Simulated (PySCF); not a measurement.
Run report: C9H7O2Ru (charge +1), geometry relaxation

System: C9H7O2Ru, charge +1.
Method: PBE0-D3(BJ)/def2-SVP geometry optimisation, gas phase (PySCF 2.14.0).

It belongs to a series of runs on one base structure; here: one ligand: CO to C2H2.

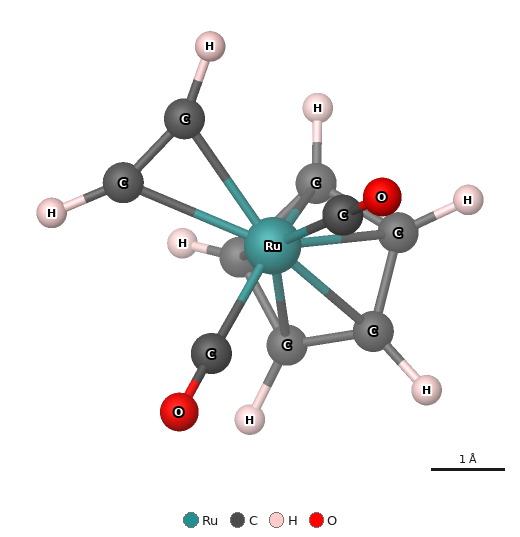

Figure 1. The structure as given in the input (ball-and-stick view, seen at a tilt). Sticks mark near contacts. Bond lengths as drawn: C–C 1.22 to 1.48 Å, C–H 0.98 to 1.18 Å, C–O 1.08 to 1.10 Å and C–Ru 1.85 to 2.26 Å.

### Input file
```
{"job": {"xc": "PBE0", "basis": "def2-SVP", "d3": "d3bj", "grid": 1, "maxiter": 30, "shake": 0.03, "kind": "geom"}, "charge": 1, "multiplicity": 1}
Ru     0.140830     0.118320    -0.473220
C      0.387230    -1.016990     1.387930
C     -1.001250    -0.500980     1.378960
C     -0.778800     0.916810     1.418260
C      0.494640     1.271490     1.343810
C      1.274760     0.106210     1.410190
H      0.705280    -2.045170     1.553800
H     -1.783130    -1.075870     1.546860
H     -1.716080     1.601050     1.641130
H      0.875050     2.285300     1.569680
H      2.332390     0.039300     1.583780
C      1.616090     0.465250    -1.540330
O      2.463950     0.659840    -2.178770
C     -0.842400     1.491230    -1.521270
O     -1.348840     2.253230    -2.123250
C     -0.085310    -1.713700    -1.603610
C     -1.202740    -1.219820    -1.669130
H      0.662370    -2.457270    -1.766550
H     -2.256800    -1.184750    -1.873670
```

The first line tells a small driver script what to run in PySCF; the rest is the geometry in Å.

Run as:
```bash
OMP_NUM_THREADS=1 python <driver script> task.json out
```

### Output
```
step   0  E = -591.30934981  max force = 0.170334
step   1  E = -591.36003202  max force = 0.023223
step   2  E = -591.36501670  max force = 0.010333
step   3  E = -591.36688289  max force = 0.010872
step   4  E = -591.36725875  max force = 0.005788
step   5  E = -591.36744245  max force = 0.002859
step   6  E = -591.36751112  max force = 0.002718
step   7  E = -591.36757562  max force = 0.002236
step   8  E = -591.36759495  max force = 0.000815
step   9  E = -591.36760341  max force = 0.000649
step  10  E = -591.36760841  max force = 0.001029
step  11  E = -591.36761429  max force = 0.000810
step  12  E = -591.36762315  max force = 0.000867
step  13  E = -591.36763725  max force = 0.000646
step  14  E = -591.36765475  max force = 0.000946
step  15  E = -591.36767038  max force = 0.000715
step  16  E = -591.36768319  max force = 0.000691
step  17  E = -591.36769370  max force = 0.000635
step  18  E = -591.36770400  max force = 0.000955
step  19  E = -591.36771151  max force = 0.000646
step  20  E = -591.36771517  max force = 0.000444
optimisation converged
```

### Trajectory as extended XYZ (Å, eV, eV/Å), 12 of the 21 frames kept, from step=0 to step=20
```
19
Properties=species:S:1:pos:R:3:forces:R:3 step=0 energy=-16090.34698
Ru    0.1408    0.1183   -0.4732   -2.5933   1.9316  -0.0534
C     0.3872   -1.0170    1.3879   -0.6500   0.3050   0.4892
C    -1.0012   -0.5010    1.3790    7.3283   2.9568  -0.3157
C    -0.7788    0.9168    1.4183   -8.7589  -0.4741   1.0243
C     0.4946    1.2715    1.3438    4.5376   2.6571   0.8748
C     1.2748    0.1062    1.4102   -0.0551  -1.8747   0.0607
H     0.7053   -2.0452    1.5538   -0.0925  -0.1273  -0.2779
H    -1.7831   -1.0759    1.5469   -4.4520  -2.5999   0.4781
H    -1.7161    1.6011    1.6411    2.0902  -1.0089  -0.9420
H     0.8750    2.2853    1.5697   -0.1284  -0.3971  -0.6331
H     2.3324    0.0393    1.5838    0.6844   0.0295  -0.2390
C     1.6161    0.4652   -1.5403   -5.9340  -1.7438   4.3748
O     2.4640    0.6598   -2.1788    6.9231   1.6648  -5.0666
C    -0.8424    1.4912   -1.5213    3.1229  -4.5013   2.9461
O    -1.3488    2.2532   -2.1233   -2.4723   3.6245  -2.6209
C    -0.0853   -1.7137   -1.6036    1.7533  -0.8751   0.0390
C    -1.2027   -1.2198   -1.6691   -1.4686   0.5793   0.1271
H     0.6624   -2.4573   -1.7666    0.4679  -0.4326  -0.1624
H    -2.2568   -1.1847   -1.8737   -0.3025   0.2862  -0.1032
19
Properties=species:S:1:pos:R:3:forces:R:3 step=2 energy=-16091.86175
Ru    0.1111    0.1514   -0.4431   -0.4239   0.5314  -0.2182
C     0.3836   -1.0111    1.4354    0.3102  -0.0486   0.2527
C    -0.9553   -0.5023    1.4162    0.1542  -0.2437   0.3899
C    -0.8743    0.9147    1.4265   -0.1581  -0.3033   0.0345
C     0.5047    1.3011    1.3918    0.1156  -0.3002   0.2396
C     1.2805    0.0911    1.4396   -0.1025  -0.0095   0.1639
H     0.6814   -2.0544    1.5274   -0.0647  -0.0633  -0.1360
H    -1.8510   -1.1298    1.5065    0.1075   0.3015  -0.2347
H    -1.7428    1.5650    1.4917   -0.0194   0.2415  -0.1628
H     0.8952    2.3130    1.4942   -0.0169   0.0317  -0.2040
H     2.3672    0.0230    1.5191   -0.0343   0.0400  -0.1220
C     1.6315    0.4661   -1.5392    0.0207  -0.1524   0.0274
O     2.5444    0.6686   -2.1820   -0.0337   0.0022   0.0694
C    -0.8116    1.4389   -1.4751    0.0985   0.0549  -0.1149
O    -1.3701    2.2343   -2.0591   -0.0832   0.0613  -0.0079
C    -0.0751   -1.7250   -1.6075   -0.1025   0.0146  -0.0097
C    -1.2016   -1.1871   -1.6307    0.1926  -0.3023   0.1292
H     0.6839   -2.4732   -1.8073   -0.0033   0.0622  -0.0193
H    -2.2644   -1.0907   -1.8197    0.0431   0.0820  -0.0773
19
Properties=species:S:1:pos:R:3:forces:R:3 step=4 energy=-16091.92276
Ru    0.0935    0.1643   -0.4265   -0.1920   0.0468  -0.1562
C     0.3913   -1.0231    1.4641    0.0305  -0.0220  -0.0191
C    -0.9495   -0.5171    1.4433   -0.0799   0.0137   0.0430
C    -0.8866    0.8988    1.4308    0.2386   0.0579   0.0292
C     0.5003    1.2871    1.4091   -0.1334  -0.0964   0.0552
C     1.2786    0.0845    1.4647   -0.0199   0.0299  -0.0190
H     0.6773   -2.0738    1.5001    0.0014  -0.0011  -0.0138
H    -1.8634   -1.1135    1.4544    0.0698   0.0074  -0.0210
H    -1.7370    1.5793    1.4272   -0.0439   0.0156   0.0193
H     0.8863    2.3054    1.4411   -0.0066   0.0003  -0.0105
H     2.3674    0.0316    1.4927    0.0016  -0.0072   0.0020
C     1.6253    0.4437   -1.5063    0.2977   0.0445  -0.1421
O     2.5606    0.6303   -2.1255   -0.2558  -0.0685   0.1830
C    -0.8134    1.4623   -1.4650   -0.1048   0.2232  -0.0982
O    -1.3837    2.2637   -2.0347    0.1382  -0.1768   0.1028
C    -0.0662   -1.7132   -1.6089    0.0061  -0.0131  -0.0061
C    -1.1987   -1.1949   -1.6253    0.0191  -0.1032   0.1150
H     0.7124   -2.4349   -1.8237    0.0174   0.0176  -0.0071
H    -2.2573   -1.0871   -1.8270    0.0161   0.0313  -0.0564
19
Properties=species:S:1:pos:R:3:forces:R:3 step=5 energy=-16091.92776
Ru    0.0866    0.1673   -0.4264   -0.1470   0.0521  -0.0675
C     0.3883   -1.0251    1.4591   -0.0473  -0.0134  -0.0283
C    -0.9540   -0.5186    1.4474    0.0699   0.0581  -0.0237
C    -0.8885    0.8972    1.4405    0.0217   0.0625  -0.0028
C     0.4940    1.2844    1.4160   -0.0304  -0.0042   0.0110
C     1.2732    0.0840    1.4628    0.0573  -0.0281  -0.0280
H     0.6733   -2.0765    1.4819    0.0105   0.0034   0.0074
H    -1.8655   -1.1130    1.4479   -0.0288  -0.0557   0.0110
H    -1.7389    1.5809    1.4402    0.0033  -0.0350   0.0238
H     0.8783    2.3035    1.4428    0.0015  -0.0052   0.0119
H     2.3624    0.0329    1.4831   -0.0008  -0.0084   0.0136
C     1.6270    0.4385   -1.4970   -0.0472  -0.0094   0.0677
O     2.5682    0.6142   -2.1046    0.0590   0.0012  -0.0313
C    -0.8110    1.4737   -1.4648    0.0541  -0.0463   0.0329
O    -1.3711    2.2756   -2.0385   -0.0271   0.0643  -0.0454
C    -0.0610   -1.7101   -1.6115    0.0313  -0.0177  -0.0111
C    -1.1974   -1.2014   -1.6274    0.0064  -0.0471   0.1042
H     0.7277   -2.4198   -1.8291    0.0053   0.0086  -0.0023
H    -2.2542   -1.0942   -1.8376    0.0084   0.0203  -0.0431
19
Properties=species:S:1:pos:R:3:forces:R:3 step=7 energy=-16091.93138
Ru    0.0727    0.1761   -0.4280   -0.0264   0.0643   0.0222
C     0.3828   -1.0331    1.4411   -0.0058  -0.0054  -0.0101
C    -0.9593   -0.5280    1.4436    0.0268   0.0052  -0.0295
C    -0.8959    0.8885    1.4549   -0.0689  -0.0369  -0.0106
C     0.4837    1.2764    1.4287    0.0643   0.0133  -0.0269
C     1.2670    0.0771    1.4546    0.0057  -0.0201  -0.0096
H     0.6703   -2.0840    1.4485    0.0040   0.0002   0.0103
H    -1.8663   -1.1308    1.4397   -0.0200  -0.0041   0.0205
H    -1.7497    1.5665    1.4737    0.0013  -0.0027   0.0034
H     0.8662    2.2959    1.4636    0.0047  -0.0036   0.0163
H     2.3562    0.0261    1.4708    0.0007   0.0014   0.0083
C     1.6252    0.4443   -1.4790   -0.1150  -0.0196   0.0700
O     2.5789    0.6083   -2.0693    0.1123   0.0252  -0.0695
C    -0.8073    1.4956   -1.4672    0.0447  -0.0701   0.0254
O    -1.3462    2.3079   -2.0467   -0.0366   0.0638  -0.0341
C    -0.0514   -1.6998   -1.6190    0.0087   0.0119  -0.0166
C    -1.1935   -1.2037   -1.6279    0.0027  -0.0143   0.0448
H     0.7515   -2.3907   -1.8445   -0.0054  -0.0070   0.0032
H    -2.2476   -1.0992   -1.8527    0.0022  -0.0016  -0.0177
19
Properties=species:S:1:pos:R:3:forces:R:3 step=9 energy=-16091.93214
Ru    0.0674    0.1833   -0.4278    0.0249   0.0061   0.0016
C     0.3837   -1.0443    1.4280    0.0082   0.0013   0.0017
C    -0.9590   -0.5417    1.4375   -0.0127  -0.0221  -0.0030
C    -0.8991    0.8744    1.4621   -0.0107  -0.0114   0.0070
C     0.4815    1.2655    1.4374    0.0060  -0.0053  -0.0099
C     1.2664    0.0667    1.4506   -0.0124  -0.0012   0.0073
H     0.6742   -2.0944    1.4285   -0.0024  -0.0017  -0.0017
H    -1.8652   -1.1476    1.4362    0.0054   0.0174   0.0028
H    -1.7552    1.5491    1.4926    0.0056   0.0053  -0.0045
H     0.8634    2.2846    1.4863   -0.0005  -0.0007   0.0049
H     2.3556    0.0167    1.4681    0.0006   0.0021  -0.0029
C     1.6213    0.4613   -1.4733    0.0299   0.0078  -0.0246
O     2.5783    0.6308   -2.0595   -0.0334  -0.0020   0.0181
C    -0.8084    1.5103   -1.4607   -0.0189   0.0251  -0.0117
O    -1.3410    2.3307   -2.0362    0.0122  -0.0234   0.0171
C    -0.0473   -1.6864   -1.6301    0.0058   0.0158  -0.0153
C    -1.1922   -1.1966   -1.6311   -0.0050  -0.0090   0.0101
H     0.7589   -2.3711   -1.8628   -0.0033  -0.0054   0.0050
H    -2.2459   -1.0980   -1.8612    0.0006   0.0013  -0.0021
19
Properties=species:S:1:pos:R:3:forces:R:3 step=11 energy=-16091.93243
Ru    0.0665    0.1911   -0.4259    0.0207  -0.0395  -0.0170
C     0.3874   -1.0640    1.4117   -0.0066   0.0039   0.0063
C    -0.9564   -0.5635    1.4300   -0.0031   0.0049   0.0114
C    -0.8986    0.8518    1.4740    0.0356   0.0304   0.0081
C     0.4825    1.2457    1.4523   -0.0383  -0.0065   0.0184
C     1.2683    0.0478    1.4488    0.0017   0.0030   0.0076
H     0.6793   -2.1136    1.3991   -0.0019  -0.0012  -0.0087
H    -1.8635   -1.1671    1.4265    0.0029  -0.0072  -0.0124
H    -1.7544    1.5265    1.5143    0.0022  -0.0039  -0.0006
H     0.8633    2.2643    1.5196   -0.0019   0.0001  -0.0062
H     2.3577    0.0000    1.4652   -0.0003  -0.0038  -0.0059
C     1.6165    0.4883   -1.4723    0.0413   0.0174  -0.0245
O     2.5701    0.6706   -2.0601   -0.0416  -0.0123   0.0238
C    -0.8141    1.5298   -1.4391   -0.0164   0.0189   0.0015
O    -1.3492    2.3568   -2.0023    0.0074  -0.0148   0.0079
C    -0.0437   -1.6631   -1.6518    0.0039   0.0051  -0.0084
C    -1.1913   -1.1795   -1.6411   -0.0060  -0.0021  -0.0083
H     0.7627   -2.3440   -1.8946    0.0010   0.0014   0.0021
H    -2.2456   -1.0845   -1.8698   -0.0004   0.0061   0.0048
19
Properties=species:S:1:pos:R:3:forces:R:3 step=13 energy=-16091.93306
Ru    0.0673    0.2027   -0.4212   -0.0019  -0.0332   0.0048
C     0.3892   -1.0998    1.3828   -0.0132  -0.0013   0.0045
C    -0.9542   -0.5987    1.4162    0.0031   0.0307   0.0128
C    -0.8943    0.8150    1.4979    0.0281   0.0292  -0.0093
C     0.4864    1.2078    1.4837   -0.0194   0.0014   0.0257
C     1.2711    0.0097    1.4476    0.0114   0.0046  -0.0041
H     0.6795   -2.1492    1.3406    0.0007   0.0001  -0.0054
H    -1.8634   -1.1984    1.3986   -0.0012  -0.0251  -0.0137
H    -1.7480    1.4910    1.5548   -0.0063  -0.0100   0.0063
H     0.8673    2.2241    1.5786    0.0021  -0.0007  -0.0112
H     2.3605   -0.0386    1.4590   -0.0008  -0.0078   0.0009
C     1.6119    0.5301   -1.4672   -0.0297   0.0007   0.0218
O     2.5601    0.7276   -2.0575    0.0314   0.0004  -0.0175
C    -0.8214    1.5648   -1.3949    0.0127  -0.0284   0.0131
O    -1.3622    2.4033   -1.9346   -0.0130   0.0257  -0.0136
C    -0.0408   -1.6186   -1.6942   -0.0069  -0.0094   0.0055
C    -1.1911   -1.1423   -1.6642    0.0014   0.0137  -0.0219
H     0.7658   -2.2928   -1.9547    0.0031   0.0074  -0.0053
H    -2.2465   -1.0440   -1.8867   -0.0015   0.0019   0.0067
19
Properties=species:S:1:pos:R:3:forces:R:3 step=15 energy=-16091.93396
Ru    0.0699    0.2116   -0.4153   -0.0143   0.0086   0.0322
C     0.3805   -1.1345    1.3575    0.0013  -0.0048  -0.0037
C    -0.9589   -0.6243    1.4016   -0.0023   0.0063   0.0000
C    -0.8881    0.7869    1.5188   -0.0218  -0.0140  -0.0165
C     0.4942    1.1690    1.5156    0.0273   0.0067  -0.0031
C     1.2708   -0.0336    1.4495    0.0026   0.0030  -0.0124
H     0.6630   -2.1843    1.2860   -0.0004  -0.0004   0.0049
H    -1.8707   -1.2196    1.3635    0.0000  -0.0011   0.0030
H    -1.7379    1.4662    1.5911   -0.0032  -0.0002   0.0049
H     0.8821    2.1805    1.6312    0.0042  -0.0017  -0.0014
H     2.3598   -0.0908    1.4580   -0.0003  -0.0023   0.0078
C     1.6151    0.5576   -1.4546   -0.0347  -0.0151   0.0219
O     2.5632    0.7609   -2.0432    0.0368   0.0098  -0.0186
C    -0.8162    1.5987   -1.3544    0.0138  -0.0172  -0.0038
O    -1.3566    2.4509   -1.8729   -0.0040   0.0140  -0.0058
C    -0.0460   -1.5749   -1.7357   -0.0105  -0.0148   0.0167
C    -1.1951   -1.0967   -1.6913    0.0069   0.0227  -0.0189
H     0.7585   -2.2450   -2.0125    0.0011   0.0067  -0.0104
H    -2.2503   -0.9852   -1.9082   -0.0024  -0.0064   0.0032
19
Properties=species:S:1:pos:R:3:forces:R:3 step=16 energy=-16091.93431
Ru    0.0718    0.2140   -0.4126   -0.0126   0.0196   0.0279
C     0.3711   -1.1480    1.3497    0.0089  -0.0031  -0.0065
C    -0.9649   -0.6294    1.3958   -0.0020  -0.0152  -0.0079
C    -0.8851    0.7805    1.5244   -0.0355  -0.0281  -0.0086
C     0.4996    1.1533    1.5273    0.0328   0.0066  -0.0187
C     1.2686   -0.0538    1.4519   -0.0042   0.0003  -0.0099
H     0.6472   -2.1989    1.2690   -0.0023  -0.0010   0.0078
H    -1.8790   -1.2209    1.3490   -0.0004   0.0160   0.0112
H    -1.7317    1.4633    1.6021    0.0028   0.0066   0.0008
H     0.8942    2.1614    1.6488    0.0025  -0.0014   0.0059
H     2.3571   -0.1189    1.4617    0.0001   0.0021   0.0068
C     1.6206    0.5604   -1.4462   -0.0027  -0.0128   0.0017
O     2.5713    0.7627   -2.0314    0.0052   0.0060  -0.0001
C    -0.8058    1.6125   -1.3420    0.0037   0.0080  -0.0112
O    -1.3414    2.4716   -1.8546    0.0075  -0.0072   0.0038
C    -0.0528   -1.5587   -1.7511   -0.0070  -0.0125   0.0182
C    -1.1991   -1.0742   -1.7035    0.0058   0.0198  -0.0131
H     0.7490   -2.2295   -2.0339   -0.0005   0.0042  -0.0100
H    -2.2534   -0.9539   -1.9198   -0.0021  -0.0077   0.0020
19
Properties=species:S:1:pos:R:3:forces:R:3 step=18 energy=-16091.93487
Ru    0.0767    0.2173   -0.4074   -0.0018   0.0086  -0.0137
C     0.3440   -1.1746    1.3372    0.0103   0.0043  -0.0038
C    -0.9824   -0.6320    1.3849    0.0060  -0.0307  -0.0141
C    -0.8776    0.7744    1.5313   -0.0138  -0.0158   0.0176
C     0.5146    1.1216    1.5455    0.0013  -0.0004  -0.0245
C     1.2611   -0.0985    1.4569   -0.0074  -0.0052   0.0062
H     0.6013   -2.2292    1.2449   -0.0039  -0.0015   0.0040
H    -1.9060   -1.2078    1.3266   -0.0049   0.0240   0.0125
H    -1.7127    1.4705    1.6173    0.0097   0.0105  -0.0071
H     0.9284    2.1204    1.6797   -0.0033  -0.0002   0.0129
H     2.3481   -0.1847    1.4731    0.0005   0.0054  -0.0030
C     1.6369    0.5521   -1.4271    0.0491   0.0038  -0.0267
O     2.5950    0.7494   -2.0029   -0.0461  -0.0074   0.0261
C    -0.7707    1.6421   -1.3237   -0.0099   0.0360  -0.0062
O    -1.2884    2.5164   -1.8292    0.0145  -0.0274   0.0102
C    -0.0743   -1.5296   -1.7779    0.0041  -0.0044   0.0125
C    -1.2113   -1.0241   -1.7270   -0.0005   0.0033  -0.0009
H     0.7174   -2.2072   -2.0726   -0.0023  -0.0006  -0.0040
H    -2.2628   -0.8831   -1.9449   -0.0016  -0.0023   0.0020
19
Properties=species:S:1:pos:R:3:forces:R:3 step=20 energy=-16091.93518
Ru    0.0794    0.2184   -0.4060    0.0027   0.0014  -0.0228
C     0.3300   -1.1873    1.3306   -0.0015   0.0023   0.0016
C    -0.9905   -0.6305    1.3809    0.0039  -0.0006  -0.0039
C    -0.8704    0.7737    1.5350    0.0138   0.0069   0.0129
C     0.5258    1.1058    1.5510   -0.0127  -0.0029  -0.0017
C     1.2586   -0.1218    1.4567   -0.0001  -0.0043   0.0095
H     0.5753   -2.2445    1.2349   -0.0003   0.0000  -0.0024
H    -1.9225   -1.1920    1.3229   -0.0027  -0.0002   0.0003
H    -1.6961    1.4804    1.6239    0.0016   0.0003  -0.0040
H     0.9500    2.0990    1.6946   -0.0015   0.0001   0.0033
H     2.3447   -0.2190    1.4740    0.0001  -0.0002  -0.0056
C     1.6445    0.5427   -1.4220    0.0055   0.0049  -0.0014
O     2.6044    0.7362   -1.9952   -0.0058  -0.0041   0.0018
C    -0.7500    1.6585   -1.3151   -0.0005   0.0000   0.0050
O    -1.2573    2.5397   -1.8185   -0.0011   0.0015  -0.0010
C    -0.0900   -1.5175   -1.7879    0.0017  -0.0005   0.0038
C    -1.2212   -0.9993   -1.7345   -0.0012  -0.0062   0.0026
H     0.6938   -2.2014   -2.0893   -0.0011  -0.0008   0.0004
H    -2.2713   -0.8476   -1.9515   -0.0008   0.0023   0.0016
```

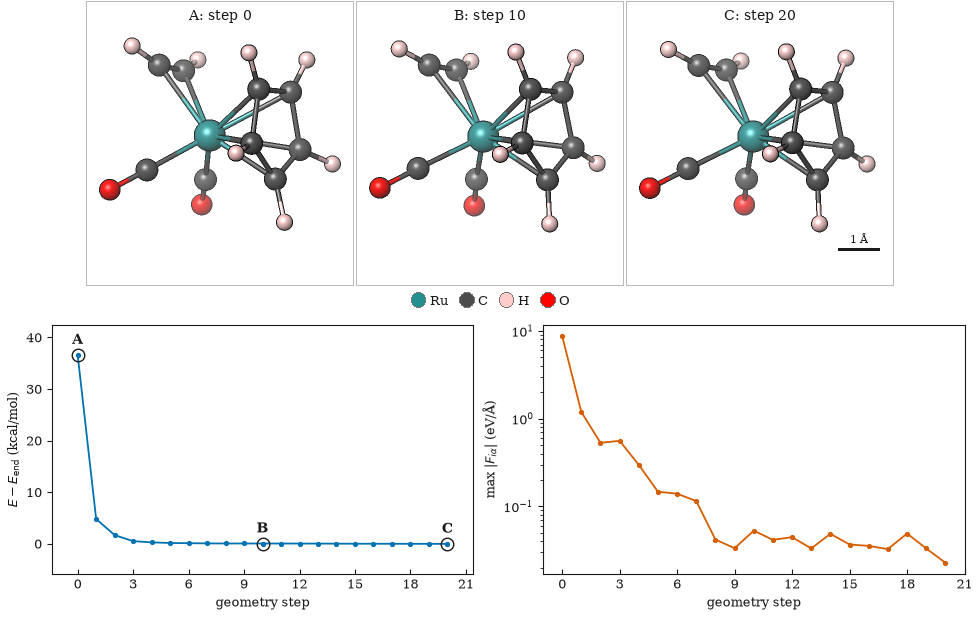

Figure 2. Frames of the relaxation (ball-and-stick view, seen at a tilt) above the curves, on which the letters mark them (steps are counted from 0).

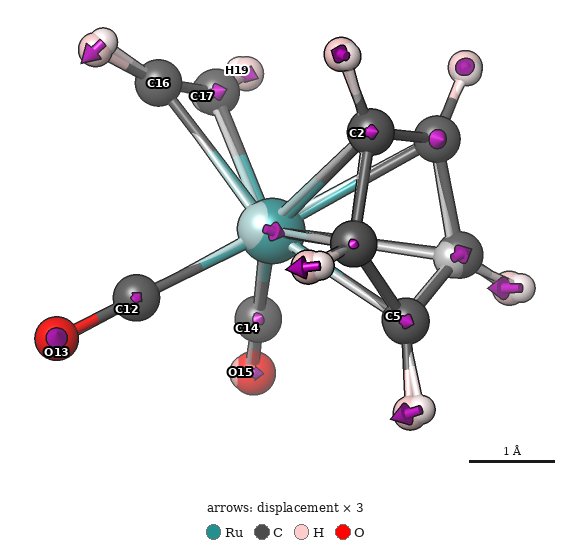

Figure 3. Start (faint) and end (solid) with the displacements as pink arrows, magnified 3 times (ball-and-stick view, seen at a tilt). The two geometries are laid on each other by the best rigid fit. Over 20 geometry steps the energy falls by 36.6 kcal/mol. Largest force component: 8.8 eV/Å at the start, 0.023 eV/Å at the end. H9 moves most after the best rigid fit: 0.16 Å. Largest moves by element: H 0.16 Å, O 0.12 Å, C 0.10 Å, Ru 0.10 Å. Among the contacts that change: C4–C5 1.324 → 1.435 Å, C3–H8 0.985 → 1.090 Å, Ru1–C14 1.987 → 1.894 Å, C4–H9 1.182 → 1.090 Å. Among the angles that change: Ru1–C5–H10 135.3° → 124.4°, Ru1–C3–H8 134.4° → 124.0°, Ru1–C4–H9 133.5° → 123.7°. (Atoms are counted from 1 in the order of the input.)

### Summary

```json
{"quantity": "outcome", "value": "converged"}
{"quantity": "total energy", "value": "−591.367715 hartree"}
{"quantity": "point group", "value": "C1"}
{"quantity": "hardware", "value": "1 CPU thread, shared host"}
{"quantity": "wall time", "value": "14 min"}
{"quantity": "peak memory", "value": "1.2 GiB"}
```

### Remarks

The run takes a singlet; with an open-shell metal another spin state may lie lower.

Hardware used: one thread of Arm Neoverse V2. The machine was shared with other jobs.
